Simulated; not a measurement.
# Sc3SbP2: from a guess to a relaxed structure, part 3 of 4

Aim: relax a trial structure of Sc3SbP2 and see where it ends.

DFT PBE, scalar-relativistic, plane waves, PAW.

### 4 Another rough relaxation

The end of the coarse run is made exact in the group found at a tolerance of 0.06 Å and reduced to its primitive cell.

input.yaml reads:

```yaml
crystal:
  lattice:
    - [8.4357878834, 0.0, 0.0]
    - [-4.2178939417, 7.3056066079, 0.0]
    - [0.0, 0.0, 3.0350029508]
  atoms:
    - { symbol: Sc, position: [0.5, 0.0, 0.0] }
    - { symbol: Sc, position: [0.0, 0.5, 0.0] }
    - { symbol: Sc, position: [0.5, 0.5, 0.0] }
    - { symbol: Sb, position: [0.0, 0.0, 0.0] }
    - { symbol: P, position: [0.3333333333, 0.6666666667, 0.0] }
    - { symbol: P, position: [0.6666666667, 0.3333333333, 0.0] }
basis:
  ecutwfc: 420
kpoints:
  mp_grid: { grid: [3, 3, 6] }
hamiltonian:
  xc: pbe
scf:
  occupations: { method: gaussian, width: 0.1 }
  lower_state_search: "off"
output:
  forces: true
  stress: true
  eigenvalues: true
relax:
  adjacent_minimum: "off"
  f_tol: 0.04
  max_steps: 70
  cell: { stress_tol: 0.4 }
```

Launch:

```
$ dft run input.yaml --threads 1 --pin off --max-ram 2560MiB --backend cpu --events-out ev --progress --plain --runs-dir out
```

The log of the run, shortened:

```text
[...]
relax step   3: F+E_penalty+E_count = -14402.08634984 eV  Δ(F+E_penalty+E_count) = -8.028e-4 eV  max|allowed force component| = 2.274e-17 eV/Å  Δτ_max = 0.0000 Å  P = -0.131 GPa  Ω = 193.302 Å³  stress off target by 1.92e-1 GPa  SCF on the basis re-selected at this cell (its energy is not [...]
SCF converged after 6 iterations
Free energy (F): -14402.086350 eV
[...]
E sigma→0 (E₀):  -14402.075014 eV
[...]
    - [8.479816290811868, 0.0, 0.0]
    - [-4.239908145405934, 7.343736327268209, 0.0]
    - [0.0, 0.0, 3.1040758254746534]
  atoms:
    - { symbol: Sc, position: [0.5, 3.51498065845579e-35, 0.0] }
    - { symbol: Sc, position: [0.0, 0.5, 0.0] }
    - { symbol: Sc, position: [0.5, 0.5, 0.0] }
    - { symbol: Sb, position: [-1.5220312720168335e-35, 0.0, 0.0] }
    - { symbol: P, position: [0.33333333333333337, 0.6666666666666669, 0.0] }
    - { symbol: P, position: [0.666666666666667, 0.33333333333333337, 0.0] }
```

It took 22 s on 1 thread of Intel Xeon at 2.70GHz, shared host; peak memory 0.51 GiB.

### 5 Spin check on a coarse mesh

input.yaml reads:

```yaml
crystal:
  lattice:
    - [8.4798162908, 0.0, 0.0]
    - [-4.2399081454, 7.3437363273, 0.0]
    - [0.0, 0.0, 3.1040758255]
  atoms:
    - { symbol: Sc, position: [0.5, 0.0, 0.0], spin: 1.0 }
    - { symbol: Sc, position: [0.0, 0.5, 0.0], spin: 1.0 }
    - { symbol: Sc, position: [0.5, 0.5, 0.0], spin: 1.0 }
    - { symbol: Sb, position: [0.0, 0.0, 0.0] }
    - { symbol: P, position: [0.3333333333, 0.6666666667, 0.0] }
    - { symbol: P, position: [0.6666666667, 0.3333333333, 0.0] }
basis:
  ecutwfc: 420
kpoints:
  mp_grid: { grid: [3, 3, 6] }
hamiltonian:
  xc: pbe
scf:
  occupations: { method: gaussian, width: 0.1 }
  lower_state_search: "off"
output:
  forces: true
  stress: true
  eigenvalues: true
  populations: true
magnetization:
  spin_polarized: true
```

Launch:

```
$ dft run input.yaml --threads 1 --pin off --max-ram 2560MiB --backend cpu --events-out ev --progress --plain --runs-dir out
```

The log of the run, shortened:

```text
[...]
SCF converged after 17 iterations
Magnetization: 0.0000 μB (29.0000 up, 29.0000 down)
Absolute magnetization: 0.0000 μB (∫|ρ↑−ρ↓|, with the PAW one-centre terms)
Spin contamination: 0.0000 ħ² per cell (⟨S²⟩ above its minimum at these occupations)
[...]
        0.000000       0.000000      -0.191891
  P = ⅓ Tr σ = -0.1315 GPa (-1.315 kbar)
--- Band table (eV; the first three rows and the last of 24) ---
[...]
--- Löwdin populations: 6 sites ---
  site symbol       q [e]    m [muB]
     0     Sc     10.3847     0.0000
     1     Sc     10.3847     0.0000
     2     Sc     10.3847     0.0000
     3     Sb     15.4116    -0.0000
     4      P      5.5963    -0.0000
     5      P      5.5963    -0.0000
  spilling = 0.004170 (of n_electrons = 58.000000)
```

Run time: 25 s. Hardware: 1 thread of Intel Xeon at 2.70GHz, shared host; peak memory 0.56 GiB.

By site:

| atom | Löwdin electrons |
| --- | --- |
| Sc1 | 10.38 |
| Sc2 | 10.38 |
| Sc3 | 10.38 |
| Sb4 | 15.41 |
| P5 | 5.60 |
| P6 | 5.60 |

The Löwdin counts miss 0.24 of the 58 electrons, which the atomic orbitals do not span, so they are no charges.

The same cell is solved with trial moments on Sc. The largest site moment that stays is 0.00 μB and the cell's total 0.00 μB. The workflow keeps spin only above 0.25 μB on a site, so the next run goes without spin.

### 6 Relaxation on the finer mesh

The end of the coarse run is made exact in the group found at a tolerance of 0.06 Å and reduced to its primitive cell.

input.yaml reads:

```yaml
crystal:
  lattice:
    - [8.4798162908, 0.0, 0.0]
    - [-4.2399081454, 7.3437363273, 0.0]
    - [0.0, 0.0, 3.1040758255]
  atoms:
    - { symbol: Sc, position: [0.5, 0.0, 0.0] }
    - { symbol: Sc, position: [0.0, 0.5, 0.0] }
    - { symbol: Sc, position: [0.5, 0.5, 0.0] }
    - { symbol: Sb, position: [0.0, 0.0, 0.0] }
    - { symbol: P, position: [0.3333333333, 0.6666666667, 0.0] }
    - { symbol: P, position: [0.6666666667, 0.3333333333, 0.0] }
basis:
  ecutwfc: 420
kpoints:
  mp_grid: { grid: [6, 6, 12] }
hamiltonian:
  xc: pbe
scf:
  occupations: { method: gaussian, width: 0.1 }
output:
  forces: true
  stress: true
  eigenvalues: true
relax:
  adjacent_minimum: "off"
  f_tol: 0.01
  max_steps: 80
  cell: { stress_tol: 0.05 }
```

Launch:

```
$ dft run input.yaml --threads 1 --pin off --max-ram 2560MiB --backend cpu --events-out ev --progress --plain --runs-dir out
```

The log of the run:

```text
Warning: RAYON_NUM_THREADS=1 ignored (pool sized by the plan → 1); use --threads N
[... 10 set-up lines as earlier in the session ...]
Crystal: 6 atoms, lattice volume = 193.302 Å³
Basis set: ecut = 420 eV, 3761 PW (Γ), exchange–correlation on 120×120×48 points (8 copies of the dense FFT grid, shifted against one another)
Bands: 35, of which v1, the nominal top of the filled ones, is band 29 counted from 1 (28 counted from 0)
[... 1 set-up line as earlier in the session ...]
Space group: P6/mmm (ITA 191), of the structure as read, at distance tolerance 5.8e-5 Å
k-points: 49 of 432
[... 10 set-up lines as earlier in the session ...]
SCF iter   1: F=—  HF=-14402.071959 eV  |F-HF|=—  |Δ(HF+E_count)|=         —  Δρ=6.87e-3  dr2=3.87e-1  ethr=1.77e-3  ⟨swp⟩=7.6  Hψ=7791  notcnv=0
preconditioner: auto → Kerker (q_TF=auto, 2.232 Å⁻¹)  [metal: Δε(μ)=0.013 eV  Ē_g=4.592 eV  σ=0.100 eV  W_gap=0.07  n_scr=32 (ndim 8)  ℏωp=13.1 eV  f_vac=0.000  D(μ)=4.17/eV (n_scr^D=18)]
SCF iter   2: F=—  HF=-14402.037767 eV  |F-HF|=—  |Δ(HF+E_count)|=   3.42e-2  Δρ=3.49e-3  dr2=1.16e-1  ethr=6.67e-4  ⟨swp⟩=2.2  Hψ=2311  notcnv=0  defer=13
SCF iter   3: F=—  HF=-14402.024231 eV  |F-HF|=—  |Δ(HF+E_count)|=   1.35e-2  Δρ=9.97e-4  dr2=5.41e-3  ethr=2.00e-4  ⟨swp⟩=2.1  Hψ=1974  notcnv=0  defer=13
SCF iter   4: F=—  HF=-14402.023740 eV  |F-HF|=—  |Δ(HF+E_count)|=   4.91e-4  Δρ=4.03e-4  dr2=5.64e-4  ethr=9.33e-6  ⟨swp⟩=2.4  Hψ=2388  notcnv=0  defer=15
SCF iter   5: F=—  HF=-14402.023806 eV  |F-HF|=—  |Δ(HF+E_count)|=   6.58e-5  Δρ=1.20e-4  dr2=4.89e-5  ethr=9.72e-7  ⟨swp⟩=2.1  Hψ=2238  notcnv=0  defer=15
SCF iter   6: F=—  HF=-14402.023713 eV  |F-HF|=—  |Δ(HF+E_count)|=   9.30e-5  Δρ=3.84e-5  dr2=4.07e-6  ethr=8.43e-8  ⟨swp⟩=2.5  Hψ=2717  notcnv=0  defer=15
SCF iter   7: F=—  HF=-14402.023716 eV  |F-HF|=—  |Δ(HF+E_count)|=   2.46e-6  Δρ=8.45e-6  dr2=3.22e-7  ethr=7.01e-9  ⟨swp⟩=2.1  Hψ=2358  notcnv=0  defer=15
SCF iter   8: F=-14402.023716 eV  HF=-14402.023716 eV  |F-HF|=4.37e-9  |Δ(HF+E_count)|=   1.11e-7  Δρ=2.73e-6  dr2=1.77e-8  ethr=1.72e-10  ⟨swp⟩=11.5  Hψ=7587  notcnv=0
SCF 1 converged in 8 iterations: F = -14402.023716 eV  dr2 = 1.77e-8
relax step   1: F+E_penalty+E_count = -14402.02371580 eV  Δ(F+E_penalty+E_count) = +0.000e0 eV  max|allowed force component| = 9.252e-18 eV/Å  Δτ_max = 0.0000 Å  P = -0.418 GPa  Ω = 193.302 Å³  (8 SCF iters, dr2 threshold 1.00e-7 eV, accepted)
Crystal: 6 atoms, lattice volume = 189.722 Å³
Basis set: ecut = 420 eV, 3689 PW (Γ), exchange–correlation on 120×120×48 points (8 copies of the dense FFT grid, shifted against one another)
[... 2 set-up lines as earlier in the session ...]
iter 1 solved again at ethr=1.36e-4 eV; its pass at ethr=3.10e-3 eV (dr2=7.87e-2 eV) is discarded
SCF iter   1: F=—  HF=-14402.047836 eV  |F-HF|=—  |Δ(HF+E_count)|=         —  Δρ=3.15e-3  dr2=7.93e-2  ethr=1.36e-4  ⟨swp⟩=1.7  Hψ=9326  notcnv=0
preconditioner: auto → Kerker (q_TF=auto, 2.239 Å⁻¹)  [metal: Δε(μ)=0.012 eV  Ē_g=4.678 eV  σ=0.100 eV  W_gap=0.07  n_scr=32 (ndim 8)  ℏωp=13.2 eV  f_vac=0.000  D(μ)=3.96/eV (n_scr^D=18)]
SCF iter   2: F=—  HF=-14402.039850 eV  |F-HF|=—  |Δ(HF+E_count)|=   7.99e-3  Δρ=1.35e-3  dr2=1.98e-2  ethr=1.36e-4  ⟨swp⟩=1.5  Hψ=1813  notcnv=0
SCF iter   3: F=—  HF=-14402.037286 eV  |F-HF|=—  |Δ(HF+E_count)|=   2.56e-3  Δρ=3.32e-4  dr2=1.04e-3  ethr=3.41e-5  ⟨swp⟩=1.9  Hψ=1893  notcnv=0
SCF iter   4: F=—  HF=-14402.037172 eV  |F-HF|=—  |Δ(HF+E_count)|=   1.14e-4  Δρ=1.58e-4  dr2=1.21e-4  ethr=1.79e-6  ⟨swp⟩=2.0  Hψ=2054  notcnv=0
SCF iter   5: F=—  HF=-14402.037069 eV  |F-HF|=—  |Δ(HF+E_count)|=   1.03e-4  Δρ=4.90e-5  dr2=8.30e-6  ethr=2.08e-7  ⟨swp⟩=2.0  Hψ=2198  notcnv=0
SCF iter   6: F=-14402.037070 eV  HF=-14402.037070 eV  |F-HF|=1.51e-7  |Δ(HF+E_count)|=   1.30e-6  Δρ=1.39e-5  dr2=5.23e-7  ethr=1.03e-9  ⟨swp⟩=7.5  Hψ=8690  notcnv=0
SCF 2 converged in 6 iterations: F = -14402.037070 eV  dr2 = 5.23e-7
relax step   2: F+E_penalty+E_count = -14402.03707018 eV  Δ(F+E_penalty+E_count) = -1.335e-2 eV  max|allowed force component| = 1.619e-17 eV/Å  Δτ_max = 0.0000 Å  P = +0.110 GPa  Ω = 189.722 Å³  energy of the carried Pulay correction = +4.129e-4 eV  (6 SCF iters, dr2 threshold 6.00e-7 eV, accepted)
Crystal: 6 atoms, lattice volume = 189.938 Å³
iter 1 solved again at ethr=3.62e-7 eV; its pass at ethr=3.10e-3 eV (dr2=2.10e-4 eV) is discarded
SCF iter   1: F=—  HF=-14402.037603 eV  |F-HF|=—  |Δ(HF+E_count)|=         —  Δρ=2.51e-4  dr2=2.61e-4  ethr=3.62e-7  ⟨swp⟩=3.1  Hψ=9526  notcnv=0
preconditioner: auto → Kerker (q_TF=auto, 2.239 Å⁻¹)  [metal: Δε(μ)=0.006 eV  Ē_g=4.710 eV  σ=0.100 eV  W_gap=0.04  n_scr=32 (ndim 8)  ℏωp=13.2 eV  f_vac=0.000  D(μ)=4.00/eV (n_scr^D=18)]
SCF iter   2: F=—  HF=-14402.037562 eV  |F-HF|=—  |Δ(HF+E_count)|=   4.14e-5  Δρ=1.33e-4  dr2=8.19e-5  ethr=3.62e-7  ⟨swp⟩=1.9  Hψ=1964  notcnv=0
SCF iter   3: F=—  HF=-14402.037433 eV  |F-HF|=—  |Δ(HF+E_count)|=   1.29e-4  Δρ=3.43e-5  dr2=5.71e-6  ethr=1.41e-7  ⟨swp⟩=2.0  Hψ=2068  notcnv=0
SCF iter   4: F=—  HF=-14402.037432 eV  |F-HF|=—  |Δ(HF+E_count)|=   1.26e-6  Δρ=1.10e-5  dr2=3.38e-7  ethr=9.84e-9  ⟨swp⟩=2.0  Hψ=2179  notcnv=0
iter 5 did not close the SCF: its close was put off for the readings that it lacked (scf_convergence_deferred on its scf_iter line)
SCF iter   5: F=-14402.037432 eV  HF=-14402.037432 eV  |F-HF|=1.62e-8  |Δ(HF+E_count)|=   7.19e-8  Δρ=4.03e-6  dr2=4.07e-8  ethr=5.83e-10  ⟨swp⟩=2.6  Hψ=3180  notcnv=0
SCF iter   6: F=-14402.037432 eV  HF=-14402.037432 eV  |F-HF|=2.04e-9  |Δ(HF+E_count)|=   2.35e-8  Δρ=9.44e-7  dr2=2.25e-9  ethr=7.02e-11  ⟨swp⟩=4.0  Hψ=6907  notcnv=0
SCF 3 converged in 6 iterations: F = -14402.037432 eV  dr2 = 2.25e-9
relax step   3: F+E_penalty+E_count = -14402.03743195 eV  Δ(F+E_penalty+E_count) = -3.618e-4 eV  max|allowed force component| = 2.313e-17 eV/Å  Δτ_max = 0.0000 Å  P = +0.036 GPa  Ω = 189.938 Å³  energy of the carried Pulay correction = +3.798e-4 eV  (6 SCF iters, dr2 threshold 9.25e-8 eV, accepted)
Initial wavefunctions: pseudopotential atomic-orbital guess (no wavefunctions were taken with the density)
iter 1 solved again at ethr=2.31e-7 eV; its pass at ethr=3.10e-3 eV (dr2=1.34e-4 eV) is discarded
SCF iter   1: F=—  HF=-14402.037173 eV  |F-HF|=—  |Δ(HF+E_count)|=         —  Δρ=2.28e-5  dr2=1.25e-7  ethr=2.31e-7  ⟨swp⟩=5.6  Hψ=13137  notcnv=0
preconditioner: auto → Kerker (q_TF=auto, 2.239 Å⁻¹)  [metal: Δε(μ)=0.006 eV  Ē_g=4.713 eV  σ=0.100 eV  W_gap=0.03  n_scr=32 (ndim 8)  ℏωp=13.2 eV  f_vac=0.000  D(μ)=4.00/eV (n_scr^D=18)]
SCF iter   2: F=—  HF=-14402.037068 eV  |F-HF|=—  |Δ(HF+E_count)|=   1.05e-4  Δρ=1.20e-5  dr2=3.58e-8  ethr=2.16e-10  ⟨swp⟩=3.9  Hψ=3808  notcnv=0
SCF iter   3: F=—  HF=-14402.037068 eV  |F-HF|=—  |Δ(HF+E_count)|=   1.04e-7  Δρ=8.80e-7  dr2=7.91e-10  ethr=6.17e-11  ⟨swp⟩=2.0  Hψ=2574  notcnv=0
SCF iter   4: F=—  HF=-14402.037068 eV  |F-HF|=—  |Δ(HF+E_count)|=  5.86e-10  Δρ=2.57e-7  dr2=1.45e-10  ethr=1.36e-12  ⟨swp⟩=2.9  Hψ=3021  notcnv=0
iter 5 did not close the SCF: its close was put off for the readings that it lacked (scf_convergence_deferred on its scf_iter line)
SCF iter   5: F=-14402.037068 eV  HF=-14402.037068 eV  |F-HF|=1.27e-11  |Δ(HF+E_count)|=  1.33e-10  Δρ=8.54e-8  dr2=2.35e-11  ethr=1.00e-12  ⟨swp⟩=1.4  Hψ=1740  notcnv=0
SCF iter   6: F=-14402.037068 eV  HF=-14402.037068 eV  |F-HF|=1.82e-12  |Δ(HF+E_count)|=  1.82e-11  Δρ=2.74e-8  dr2=2.51e-12  ethr=1.00e-12  ⟨swp⟩=5.8  Hψ=6548  notcnv=0
SCF 4 converged in 6 iterations: F = -14402.037068 eV  dr2 = 2.51e-12
relax step   4: F+E_penalty+E_count = -14402.03706786 eV  Δ(F+E_penalty+E_count) = +3.641e-4 eV  max|allowed force component| = 2.236e-17 eV/Å  Δτ_max = 0.0000 Å  P = +0.035 GPa  Ω = 189.938 Å³  stress off target by 4.84e-2 GPa  SCF on the basis re-selected at this cell (its energy is not comparable with the rows above)  (6 SCF iters)
basis re-selected at this cell: Δ(F+E_penalty+E_count) = +3.641e-4 eV, ΔP = -0.000 GPa vs the last step (what re-selecting the basis moved, of the pressure what is left beyond the Pulay correction that the steps carried, after the strain that the cell walked since its last selection, with what the two solves' SCF thresholds leave and, on support functions, any second-order correction that the steps lacked; it is no measure of the basis error at this ecutwfc). This SCF's stress stands 4.84e-2 GPa from its target on what of the cell is left free (relax.cell.stress_tol is 5.00e-2 GPa) and its largest allowed force component is 2.24e-17 eV/Å (relax.f_tol is 1.00e-2 eV/Å): within both
SCF converged after 6 iterations
Free energy (F): -14402.037068 eV
Harris-Foulkes:  -14402.037068 eV  (|F-HF|=1.82e-12)
Internal energy: -14402.017077 eV  (E = F + TS)
E sigma→0 (E₀):  -14402.027072 eV
Entropy (-TS):   -0.019991 eV (-3.332 meV/atom)
Fermi energy:    5.895503 eV
--- Per-component energies (eV) ---
  E_band       = -859.340940
  E_kinetic    = 1126.566106
  E_local      = -5377.754078  (includes V_loc(G=0)·N_el)
  E_nonlocal   = 682.920604
  E_hartree    = 2083.986226
  E_xc         = -570.521679
  E_vxc        = -599.851319  (∫ρ·V_xc dr)
  E_paw        = -8581.622325  (= ΣΔE_a)
  E_vpaw       = -859.194804  (= ΣTr[D̂ρ^β])
  E_aug_tail   = 0.000035  (compensation charges beyond the density's cutoff)
  E_ewald      = -3765.591967
  E_smearing   = -0.019991  (= −TS)
  E_closure    = -0.000000  (closes the sum)
  Σ components = -14402.037068   (vs F -14402.037068, Δ=0.00e0)
--- Forces (eV/Å), atoms counted from 1 ---
  atom   1  Sc     0.00000000    -0.00000000     0.00000000
  atom   2  Sc     0.00000000     0.00000000     0.00000000
  atom   3  Sc    -0.00000000     0.00000000     0.00000000
  atom   4  Sb     0.00000000     0.00000000     0.00000000
  atom   5  P     -0.00000000    -0.00000000     0.00000000
  atom   6  P      0.00000000     0.00000000    -0.00000000
  max |Σ_I F_I| component: 4.63e-18 eV/Å
--- Stress (GPa, compression-positive) ---
        0.048367      -0.000000      -0.000000
       -0.000000       0.048367       0.000000
       -0.000000       0.000000       0.008932
  P = ⅓ Tr σ = 0.0352 GPa (0.352 kbar)
--- Band table (eV; the first three rows and the last of 49) ---
  k-point 0: bands = ["-44.1980", "-44.1968", "-44.1968", "-23.0777", "-23.0435", "-23.0435", "-23.0367", "-22.9167", "-22.9167", "-22.8904", "-22.8904", "-22.7728", "-22.7350", "-22.7350", "-22.5770", "-22.5757", "-22.5757", "-5.1574", "-4.4131", "-3.8404", "1.6131", "1.6131", "2.9346", "2.9346", "4.3849", "4.3998", "4.3998", "4.9515", "4.9515", "6.1012", "6.1467", "6.1467", "6.8058", "7.3058", "7.3058"]
  k-point 1: bands = ["-44.1950", "-44.1939", "-44.1939", "-23.0648", "-23.0407", "-23.0407", "-23.0340", "-22.9207", "-22.9207", "-22.8900", "-22.8900", "-22.7695", "-22.7321", "-22.7321", "-22.6038", "-22.6025", "-22.6025", "-5.0752", "-4.3337", "-3.7322", "1.6967", "1.6967", "3.0133", "3.0133", "4.4751", "4.4850", "4.4850", "5.0959", "5.0959", "6.1607", "6.1951", "6.1951", "6.3310", "7.3443", "7.3443"]
  k-point 2: bands = ["-44.1868", "-44.1857", "-44.1857", "-23.0331", "-23.0331", "-23.0294", "-23.0266", "-22.9315", "-22.9315", "-22.8890", "-22.8890", "-22.7604", "-22.7239", "-22.7239", "-22.6767", "-22.6750", "-22.6750", "-4.8365", "-4.1005", "-3.4088", "1.9310", "1.9310", "3.2426", "3.2426", "4.5613", "4.7367", "4.7367", "5.2130", "5.5081", "5.5081", "6.2366", "6.3376", "6.3376", "7.1538", "7.4524"]
  k-point 48: bands = ["-44.1528", "-44.1528", "-44.1522", "-23.0017", "-22.9989", "-22.9989", "-22.9756", "-22.9756", "-22.9661", "-22.9661", "-22.9647", "-22.8847", "-22.8847", "-22.8833", "-22.7068", "-22.7068", "-22.6905", "-3.0809", "-3.0809", "-0.9621", "1.6282", "1.6282", "2.3942", "3.2411", "3.9772", "3.9772", "4.5323", "5.8116", "5.8364", "5.9206", "5.9206", "6.0541", "6.0541", "6.7893", "6.7893"]
--- Relaxed structure (3 steps of the walk, 3 accepted, 1 SCFs on fresh bases) ---
  F+E_penalty+E_count = -14402.03706786 eV   max|allowed force component| = 2.236e-17 eV/Å   (the final SCF, on the basis selected at the relaxed cell)
  cell:  # Å, volume = 189.9380 Å³
    - [8.486508276420752, 0.0, 0.0]
    - [-4.243254138210376, 7.349531756807262, 0.0]
    - [0.0, 0.0, 3.0452521464604905]
  atoms:
    - { symbol: Sc, position: [0.5, -3.3874575565295626e-35, 0.0] }
    - { symbol: Sc, position: [-2.7755575615628914e-17, 0.49999999999999994, 0.0] }
    - { symbol: Sc, position: [0.5, 0.49999999999999994, 0.0] }
    - { symbol: Sb, position: [-2.3167702883025276e-35, -1.8576380148710507e-35, 0.0] }
    - { symbol: P, position: [0.3333333333333333, 0.6666666666666667, 0.0] }
    - { symbol: P, position: [0.6666666666666667, 0.3333333333333333, 0.0] }
```

Wall time 97 s (1 thread of Intel Xeon at 2.70GHz, shared host); peak memory 0.64 GiB.

The steps of the relaxation:

| step | energy from step 1 (eV/cell) | largest force component (eV/Å) | pressure (GPa) | volume (Å³) |
| --- | --- | --- | --- | --- |
| 1 | 0.0000 | 0.0000 | -0.42 | 193.30 |
| 2 | -0.0134 | 0.0000 | 0.11 | 189.72 |
| 3 | -0.0137 | 0.0000 | 0.04 | 189.94 |
| 4 | -0.0134 | 0.0000 | 0.04 | 189.94 |

Step 1 is the start. Step 4 repeats the geometry before it on a plane-wave basis chosen anew for that cell, so its energy need not be comparable with the rows above.

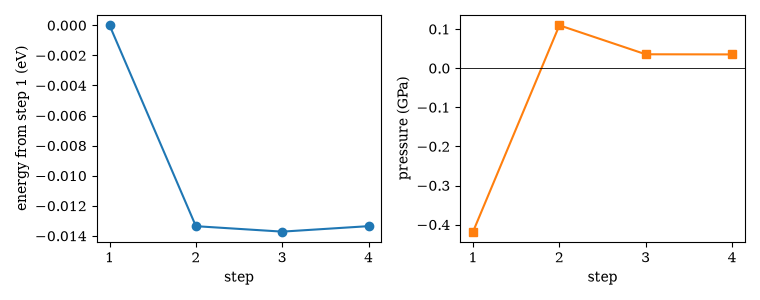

Energy and pressure along the relaxation.

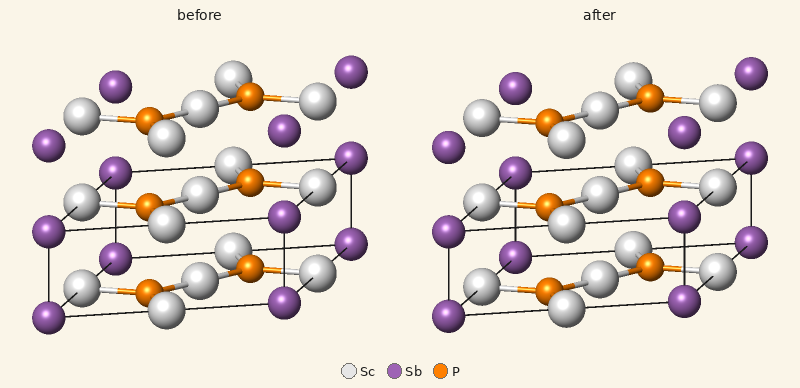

The structure before (left) and after (right) the relaxation, drawn at the same scale. The change is too small to see at this scale.

|  | before | after | change |
| --- | --- | --- | --- |
| a (Å) | 8.480 | 8.487 | +0.1 % |
| b (Å) | 8.480 | 8.487 | +0.1 % |
| c (Å) | 3.104 | 3.045 | -1.9 % |
| volume (Å³/atom) | 32.22 | 31.66 | -1.7 % |
| shortest distance (Å) | 2.448 | 2.450 | +0.1 % |
| space group (0.01 Å) | P6/mmm | P6/mmm | same |

Forces and stress were held to the start's 24 operations: a distortion of lower symmetry was not tested.

### 7 A run with other settings

input.yaml: that of step 6 with these lines changed.

```diff
@@ -15,3 +15,3 @@
 kpoints:
-  mp_grid: { grid: [6, 6, 12] }
+  mp_grid: { grid: [6, 5, 13] }
 hamiltonian:
@@ -20,6 +20,7 @@
   occupations: { method: gaussian, width: 0.1 }
+  max_iter: 50
 output:
   forces: true
+  eigenvalues: true
   stress: true
-  eigenvalues: true
 relax:
```

Launch:

```
$ dft run input.yaml --threads 1 --pin off --max-ram 2560MiB --backend cpu --events-out ev --progress --plain --runs-dir out
```

The log of the run, shortened:

```text
Warning: crystal.symmetry: narrowed to the stabiliser of the k-point mesh — unitary ops 24 → 4; excluded 20 operations that carry a point of the 6×5×13 mesh (shift [0, 0, 0]) off the mesh (the run samples exactly the mesh kpoints.mp_grid names, as under crystal.symmetry.detect: false, and [...]
Warning: RAYON_NUM_THREADS=1 ignored (pool sized by the plan → 1); use --threads N
[...]
[... 3 set-up lines as earlier in the session ...]
[...]
  F+E_penalty+E_count = -14402.03568787 eV   max|allowed force component| = 1.283e-4 eV/Å   (the final SCF, on the basis selected at the relaxed cell)
  cell:  # Å, volume = 190.5035 Å³
    - [8.482271013297197, 0.0003739454762486241, 0.0]
    - [-4.240811660366537, 7.344900341276969, 0.0]
    - [0.0, 0.0, 3.057692720891774]
  atoms:
    - { symbol: Sc, position: [0.5, -3.3881317890172014e-21, 0.0] }
    - { symbol: Sc, position: [0.0, 0.49999999999999994, 0.0] }
    - { symbol: Sc, position: [0.5, 0.4999999999999999, 0.0] }
    - { symbol: Sb, position: [0.0, 0.0, 0.0] }
    - { symbol: P, position: [0.3333151936193621, 0.6666485755221344, 0.0] }
    - { symbol: P, position: [0.666684806380638, 0.33335142447786564, 0.0] }
```

Wall time 4.2 min (1 thread of Intel Xeon at 2.70GHz, shared host); peak memory 0.86 GiB.

(Continued in part 4 of 4.)
